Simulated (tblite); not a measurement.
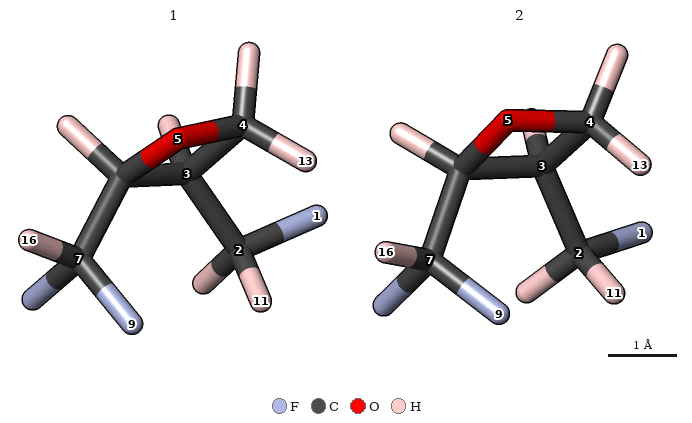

Two geometries of C5H7F3O, drawn at one scale. One is the start of a relaxation, the other its converged end. Style: stick. Shown at a tilt.

Computed with GFN2-xTB geometry optimisation, gas phase (tblite). 

Question: Which one is relaxed?

Answer: Structure 2 is the relaxed one. After 83 geometry steps the energy has fallen by 0.745 eV. The largest move after the best rigid fit is that of an F atom, 0.60 Å. Largest moves by element: F 0.60 Å, H 0.48 Å, O 0.37 Å, C 0.19 Å. Some distances before and after: C–C 1.427 → 1.540 Å, C–C 1.479 → 1.530 Å, C–O 1.394 → 1.436 Å, C–F 1.392 → 1.356 Å. Among the angles between lasting bonds that change: C–C–C 108.7° → 118.8°, C–C–C 126.9° → 119.5°, O–C–H 106.0° → 112.4°. Groups turn about C–C by about 30°.

Cost: the GFN2-xTB geometry optimisation behind this (16 atoms in its input) took 0.78 s of wall time on one thread of Arm Neoverse N1, with a peak memory of 0.18 GiB. The host was shared, so the time is rough.
